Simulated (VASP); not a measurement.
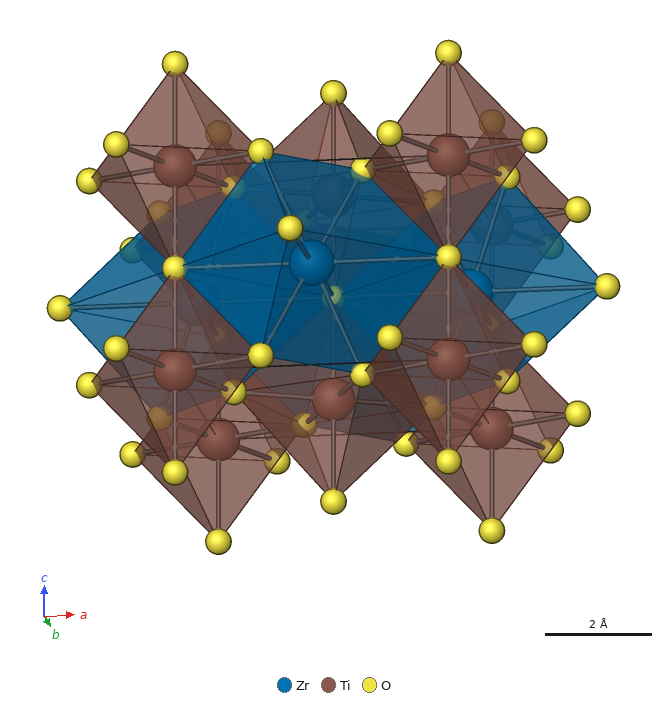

*The structure as given in the input (polyhedral view of the cell of the calculation, seen at an oblique angle; polyhedra are completed across the faces of the cell). An atom can appear more than once, as a periodic image.*

## Geometry relaxation, with input and output: ZrTiO₃ (part 1 of 3)

The run: geometry relaxation of ZrTiO₃ (P4/mbm, 10 atoms in the cell). Method and program: Kohn-Sham DFT of a periodic cell, PBE, VASP PAW PBE potentials, recommended, no spin polarisation (VASP 6.6.1).

The structure was built on a prototype by a generator; it need not be a known phase.

### OSZICAR
```
N       E                     dE             d eps       ncg     rms          rms(c)
DAV:   1     0.117787933834E+04    0.11779E+04   -0.43688E+04  5000   0.190E+03
DAV:   2     0.838085119907E+02   -0.10941E+04   -0.10565E+04  5336   0.572E+02
DAV:   3    -0.971164175593E+02   -0.18092E+03   -0.17795E+03  6946   0.213E+02
DAV:   4    -0.108020919595E+03   -0.10905E+02   -0.10729E+02  7312   0.526E+01
DAV:   5    -0.108669471799E+03   -0.64855E+00   -0.62818E+00  7632   0.101E+01    0.360E+01
DAV:   6    -0.903667963790E+02    0.18303E+02   -0.14503E+02  6618   0.717E+01    0.171E+01
DAV:   7    -0.906609515153E+02   -0.29416E+00   -0.73456E+01  6976   0.380E+01    0.129E+01
DAV:   8    -0.889293975240E+02    0.17316E+01   -0.62711E+00  6596   0.140E+01    0.731E+00
DAV:   9    -0.893021628477E+02   -0.37277E+00   -0.82176E+00  7290   0.128E+01    0.654E+00
DAV:  10    -0.887841638765E+02    0.51800E+00   -0.53428E+00  6902   0.103E+01    0.113E+00
DAV:  11    -0.887743019333E+02    0.98619E-02   -0.26159E-01  6878   0.251E+00    0.548E-01
DAV:  12    -0.887733694097E+02    0.93252E-03   -0.21136E-02  6956   0.855E-01    0.156E-01
DAV:  13    -0.887733473519E+02    0.22058E-04   -0.23364E-03  7520   0.232E-01    0.470E-02
DAV:  14    -0.887733380363E+02    0.93155E-05   -0.26794E-04  6362   0.754E-02    0.406E-02
DAV:  15    -0.887733325130E+02    0.55233E-05   -0.17247E-04  6528   0.712E-02    0.118E-02
DAV:  16    -0.887733327584E+02   -0.24537E-06   -0.22798E-05  6892   0.246E-02    0.416E-03
DAV:  17    -0.887733329568E+02   -0.19835E-06   -0.95178E-07  3778   0.612E-03
   1 F= -.88773333E+02 E0= -.88762899E+02  d E =-.887733E+02
       N       E                     dE             d eps       ncg     rms          rms(c)
DAV:   1    -0.887929473536E+02   -0.19615E-01   -0.15685E+00  5036   0.806E+00    0.107E+00
DAV:   2    -0.887824649357E+02    0.10482E-01   -0.93958E-02  6650   0.176E+00    0.538E-01
DAV:   3    -0.887801613409E+02    0.23036E-02   -0.53183E-02  6986   0.935E-01    0.562E-01
DAV:   4    -0.887759116030E+02    0.42497E-02   -0.25394E-02  7084   0.877E-01    0.140E-01
DAV:   5    -0.887760557339E+02   -0.14413E-03   -0.19758E-03  6864   0.186E-01    0.983E-02
DAV:   6    -0.887761364297E+02   -0.80696E-04   -0.18474E-04  7620   0.598E-02    0.460E-02
DAV:   7    -0.887761512370E+02   -0.14807E-04   -0.13373E-04  7896   0.503E-02    0.755E-03
DAV:   8    -0.887761515177E+02   -0.28074E-06   -0.84923E-06  6104   0.134E-02
   2 F= -.88776152E+02 E0= -.88765687E+02  d E =-.281856E-02
       N       E                     dE             d eps       ncg     rms          rms(c)
DAV:   1    -0.887763221697E+02   -0.17093E-03   -0.13144E-02  5088   0.735E-01    0.979E-02
DAV:   2    -0.887762308273E+02    0.91342E-04   -0.77310E-04  6570   0.160E-01    0.485E-02
DAV:   3    -0.887762110190E+02    0.19808E-04   -0.41296E-04  6854   0.840E-02    0.508E-02
DAV:   4    -0.887761760619E+02    0.34957E-04   -0.19759E-04  7106   0.789E-02    0.127E-02
DAV:   5    -0.887761785508E+02   -0.24889E-05   -0.15879E-05  6412   0.168E-02    0.889E-03
DAV:   6    -0.887761804767E+02   -0.19259E-05   -0.12672E-06  3808   0.551E-03    0.399E-03
DAV:   7    -0.887761815452E+02   -0.10684E-05   -0.10436E-06  3214   0.566E-03    0.757E-04
DAV:   8    -0.887761816134E+02   -0.68261E-07   -0.35638E-07  2802   0.367E-03
   3 F= -.88776182E+02 E0= -.88765723E+02  d E =-.284866E-02
       N       E                     dE             d eps       ncg     rms          rms(c)
DAV:   1    -0.887806874491E+02   -0.45059E-02   -0.29345E-01  5376   0.363E+00    0.608E-01
DAV:   2    -0.887787581126E+02    0.19293E-02   -0.33800E-02  6932   0.106E+00    0.371E-01
DAV:   3    -0.887770776668E+02    0.16804E-02   -0.20713E-02  7066   0.625E-01    0.238E-01
DAV:   4    -0.887762379825E+02    0.83968E-03   -0.40129E-03  6850   0.392E-01    0.499E-02
DAV:   5    -0.887762954625E+02   -0.57480E-04   -0.45748E-04  6818   0.786E-02    0.354E-02
DAV:   6    -0.887763266668E+02   -0.31204E-04   -0.40147E-05  7518   0.277E-02    0.179E-02
DAV:   7    -0.887763424844E+02   -0.15818E-04   -0.26212E-05  7552   0.194E-02    0.658E-03
DAV:   8    -0.887763449916E+02   -0.25072E-05   -0.41061E-06  5200   0.910E-03    0.230E-03
DAV:   9    -0.887763454265E+02   -0.43494E-06   -0.66371E-07  2966   0.449E-03
   4 F= -.88776345E+02 E0= -.88765924E+02  d E =-.163813E-03
       N       E                     dE             d eps       ncg     rms          rms(c)
DAV:   1    -0.887771651564E+02   -0.82016E-03   -0.46901E-02  5360   0.145E+00    0.243E-01
DAV:   2    -0.887768785780E+02    0.28658E-03   -0.55679E-03  7000   0.428E-01    0.150E-01
DAV:   3    -0.887765982652E+02    0.28031E-03   -0.33358E-03  7046   0.249E-01    0.947E-02
DAV:   4    -0.887764645886E+02    0.13368E-03   -0.63392E-04  6806   0.156E-01    0.200E-02
DAV:   5    -0.887764688720E+02   -0.42834E-05   -0.73298E-05  6844   0.315E-02    0.139E-02
DAV:   6    -0.887764702294E+02   -0.13573E-05   -0.61901E-06  6216   0.110E-02    0.695E-03
DAV:   7    -0.887764695253E+02    0.70406E-06   -0.43612E-06  5752   0.823E-03
   5 F= -.88776470E+02 E0= -.88766033E+02  d E =-.287912E-03
```

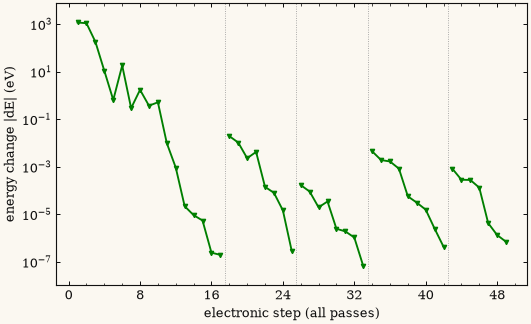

*Convergence of the self-consistent field: energy change |dE| against the electronic step. Each stretch between dotted lines is the SCF of one geometry step of a relaxation.*

The 5 ionic steps take 7 to 17 electronic steps each. The density is held fixed in the first few steps, and dE rises again when its update begins.

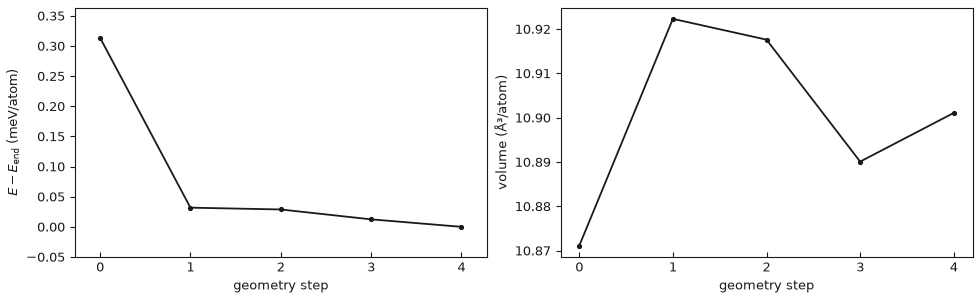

*Progress of the relaxation, step by step (steps are counted from 0).*

The largest moves relative to the cell, 0.007 Å, are those of O7, O8, O9 and O10. Ti and Zr stay in place. The volume changes by +0.3 %, with a = b 5.225 → 5.237 Å (+0.2 %), c 3.982 → 3.974 Å (−0.2 %). Distances before and after: Ti3–O10 1.961 → 1.968 Å, Zr1–O5 2.613 → 2.619 Å, Zr1–O10 2.319 → 2.314 Å. The space group stays P4/mbm (No. 127). Over 4 geometry steps the energy falls by 0.3 meV per atom. Largest force component: 0.083 eV/Å at the start, 0.0066 eV/Å at the end. (Atoms are counted from 1 in the order of the input.)

### Parts of OUTCAR
```
SYSTEM = ZrTiO3
   PREC = Accurate
   ENCUT = 520
   EDIFF = 1E-6
   ISMEAR = 0
   LREAL = .False.
   LASPH = .True.
   NELM = 120
   ISIF = 3
   GGA = PE
   IBRION = 2
   NSW = 90
   EDIFFG = -0.01

 ion  position               nearest neighbor table
   1  0.000  0.500  0.500-   8 2.32  10 2.32   8 2.32  10 2.32   5 2.61   6 2.61   5 2.61   6 2.61
                             3 3.28   4 3.28   3 3.28   3 3.28   3 3.28   4 3.28   4 3.28   4 3.28
   2  0.500  0.000  0.500-   7 2.32   9 2.32   7 2.32   9 2.32   5 2.61   6 2.61   6 2.61   5 2.61
                             3 3.28   4 3.28   4 3.28   3 3.28   4 3.28   3 3.28   4 3.28   3 3.28
   3  0.000  0.000  0.000-   7 1.96   8 1.96   9 1.96  10 1.96   5 1.99   5 1.99   1 3.28   1 3.28
                             2 3.28   2 3.28   1 3.28   1 3.28   2 3.28   2 3.28
   4  0.500  0.500  0.000-   7 1.96   8 1.96   9 1.96  10 1.96   6 1.99   6 1.99   1 3.28   1 3.28
                             2 3.28   2 3.28   2 3.28   2 3.28   1 3.28   1 3.28
   5  0.000  0.000  0.500-   3 1.99   3 1.99   1 2.61   2 2.61   1 2.61   2 2.61
   6  0.500  0.500  0.500-   4 1.99   4 1.99   1 2.61   2 2.61   2 2.61   1 2.61
   7  0.339  0.839  0.000-   3 1.96   4 1.96   2 2.32   2 2.32
   8  0.161  0.339  0.000-   3 1.96   4 1.96   1 2.32   1 2.32
   9  0.661  0.161  0.000-   3 1.96   4 1.96   2 2.32   2 2.32
  10  0.839  0.661  0.000-   3 1.96   4 1.96   1 2.32   1 2.32

  LATTYP: Found a simple tetragonal cell.
 ALAT       =     5.2250000000
 C/A-ratio  =     0.7621052632

  Lattice vectors:

 A1 = (   5.2250000000,   0.0000000000,   0.0000000000)
 A2 = (   0.0000000000,   5.2250000000,   0.0000000000)
 A3 = (   0.0000000000,   0.0000000000,   3.9820000000)

Analysis of symmetry for initial positions (statically):
=====================================================================
 Subroutine PRICEL returns:
 Original cell was already a primitive cell.

 Routine SETGRP: Setting up the symmetry group for a
 simple tetragonal supercell.

 Subroutine GETGRP returns: Found 16 space group operations
 (whereof  8 operations were pure point group operations)
 out of a pool of 16 trial point group operations.

The static configuration has the point symmetry C_4h.
 The point group associated with its full space group is D_4h.

Analysis of symmetry for dynamics (positions and initial velocities):
=====================================================================
 Subroutine PRICEL returns:
 Original cell was already a primitive cell.

 Routine SETGRP: Setting up the symmetry group for a
 simple tetragonal supercell.

 Subroutine GETGRP returns: Found 16 space group operations
 (whereof  8 operations were pure point group operations)
 out of a pool of 16 trial point group operations.

The dynamic configuration has the point symmetry C_4h.
 The point group associated with its full space group is D_4h.

 Subroutine INISYM returns: Found 16 space group operations
 (whereof  8 operations are pure point group operations),
 and found     1 'primitive' translations

----------------------------------------------------------------------------------------

                                     Primitive cell

  volume of cell :     108.7111

  direct lattice vectors                    reciprocal lattice vectors
     5.225000000  0.000000000  0.000000000     0.191387560  0.000000000  0.000000000
     0.000000000  5.225000000  0.000000000     0.000000000  0.191387560  0.000000000
     0.000000000  0.000000000  3.982000000     0.000000000  0.000000000  0.251130085

  length of vectors
     5.225000000  5.225000000  3.982000000     0.191387560  0.191387560  0.251130085

  position of ions in fractional coordinates (direct lattice)
     0.000000000  0.500000000  0.500000000
     0.500000000  0.000000000  0.500000000
     0.000000000  0.000000000  0.000000000
     0.500000000  0.500000000  0.000000000
     0.000000000  0.000000000  0.500000000
     0.500000000  0.500000000  0.500000000
     0.339090910  0.839090910  0.000000000
     0.160909090  0.339090910  0.000000000
     0.660909090  0.160909090  0.000000000
     0.839090910  0.660909090  0.000000000

  ion indices of the primitive-cell ions
   primitive index   ion index
                 1           1
                 2           2
                 3           3
                 4           4
                 5           5
                 6           6
                 7           7
                 8           8
                 9           9
                10          10

----------------------------------------------------------------------------------------

 KPOINTS: regular mesh

Automatic generation of k-mesh.
 Grid dimensions read from file:
 generate k-points for:    6    6    8

 Generating k-lattice:

  Cartesian coordinates                     Fractional coordinates (reciprocal lattice)
     0.031897927  0.000000000  0.000000000     0.166666667  0.000000000  0.000000000
     0.000000000  0.031897927  0.000000000     0.000000000  0.166666667  0.000000000
     0.000000000  0.000000000  0.031391261     0.000000000  0.000000000  0.125000000

  Length of vectors
     0.031897927  0.031897927  0.031391261

  Shift w.r.t. Gamma in fractional coordinates (k-lattice)
     0.000000000  0.000000000  0.000000000

 Subroutine IBZKPT returns following result:
 ===========================================

 Found     50 irreducible k-points:

 Following reciprocal coordinates:
            Coordinates               Weight
  0.000000  0.000000  0.000000      1.000000
  0.166667  0.000000  0.000000      4.000000
  0.333333  0.000000  0.000000      4.000000
  0.500000  0.000000  0.000000      2.000000
  0.166667  0.166667  0.000000      4.000000
  0.333333  0.166667  0.000000      8.000000
  0.500000  0.166667  0.000000      4.000000
  0.333333  0.333333  0.000000      4.000000
  0.500000  0.333333  0.000000      4.000000
  0.500000  0.500000  0.000000      1.000000
  0.000000  0.000000  0.125000      2.000000
  0.166667  0.000000  0.125000      8.000000
  0.333333  0.000000  0.125000      8.000000
  0.500000  0.000000  0.125000      4.000000
  0.166667  0.166667  0.125000      8.000000
  0.333333  0.166667  0.125000     16.000000
  0.500000  0.166667  0.125000      8.000000
  0.333333  0.333333  0.125000      8.000000
  0.500000  0.333333  0.125000      8.000000
  0.500000  0.500000  0.125000      2.000000
  0.000000  0.000000  0.250000      2.000000
  0.166667  0.000000  0.250000      8.000000
  0.333333  0.000000  0.250000      8.000000
  0.500000  0.000000  0.250000      4.000000
 [... further k-points ...]
   k-points           NKPTS =     50   k-points in BZ     NKDIM =     50   number of bands    NBANDS=     50
   number of dos      NEDOS =    301   number of ions     NIONS =     10
   total plane-waves  NPLWV =  48000
   dimension x,y,z NGX =    40 NGY =   40 NGZ =   30
   dimension x,y,z NGXF=    80 NGYF=   80 NGZF=   60
   ions per type =               2   2   6
   NGX,Y,Z   is equivalent  to a cutoff of  12.73, 12.73, 12.52 a.u.
   NGXF,Y,Z  is equivalent  to a cutoff of  25.45, 25.45, 25.05 a.u.
 SYSTEM =  ZrTiO3
   PREC   = accura    normal or accurate (medium, high low for compatibility)
   ISTART =      0    job   : 0-new  1-cont  2-samecut
   ICHARG =      2    charge: 1-file 2-atom 10-const
   ISPIN  =      1    spin polarized calculation?
   LNONCOLLINEAR =      F non collinear calculations
   LSORBIT =      F    spin-orbit coupling
   LASPH  =      T    aspherical Exc in radial PAW
   ENCUT  =  520.0 eV  38.22 Ry    6.18 a.u.   9.72  9.72  7.40*2*pi/ulx,y,z
   NELM   =    120;   NELMIN=  2; NELMDL= -5     # of ELM steps
   EDIFF  = 0.1E-05   stopping-criterion for ELM
   LREAL  =      F    real-space projection
   EDIFFG = -.1E-01   stopping-criterion for IOM
   NSW    =     90    number of steps for IOM
   IBRION =      2    ionic relax: 0-MD 1-quasi-New 2-CG
   NFREE  =      1    steps in history (QN), initial steepest desc. (CG)
   ISIF   =      3    stress and relaxation
   ISYM   =      2    0-nonsym 1-usesym 2-fastsym
   POTIM  = 0.5000    time-step for ionic-motion
   TEBEG  =    0.0;   TEEND  =   0.0 temperature during run
   PSTRESS=    0.0 pullay stress
   NELECT =      84.0000    total number of electrons
   NUPDOWN=      -1.0000    fix difference up-down
   EMIN   =  10.00;   EMAX   =-10.00  energy-range for DOS
   EFERMI =   0.00;   METHOD = LEGACY
   ISMEAR =     0;   SIGMA  =   0.10  broadening in eV -4-tet -1-fermi 0-gaus
   EFERMI_NEDOS =   21; number of points for ismear=-14 and -15
   IALGO  =     38    algorithm
   IMIX   =      4    mixing-type and parameters
     AMIX     =   0.40;   BMIX     =  1.00
     AMIX_MAG =   1.60;   BMIX_MAG =  1.00
  volume/ion in A,a.u.               =      10.87        73.36
  Fermi-wavevector in a.u.,A,eV,Ry     =   1.502254  2.838848 30.705172  2.256766
  Thomas-Fermi vector in A             =   2.613518
   LORBIT       =      0    0 simple, 1 ext, 2 COOP (PROOUT), +10 PAW based schemes
   GGA     = PE    functional components
   LHFCALC =     F    Hartree Fock is set to
   AEXX    =    0.0000 exact exchange contribution
   IVDW    =     0    specifies the selected vdW correction
   LEPSILON=     F    determine dielectric tensor
   LRPA    =     F    only Hartree local field effects (RPA)
 conjugate gradient relaxation of ions
 non-spin polarized calculation
 Gauss-broadening in eV      SIGMA  =   0.10
  energy-cutoff  :      520.00
  volume of cell :      108.71
 maximum number of plane-waves:      2964
```

The PBE cell relaxation behind this (10 atoms in its input) needed 4.1 min of wall time on 4 MPI ranks of Intel Xeon Platinum 8259CL (Skylake/Cascade Lake). Launch command: `mpirun -np 4 vasp_std > vasp.out`. The host was shared with other jobs, which can slow a run.
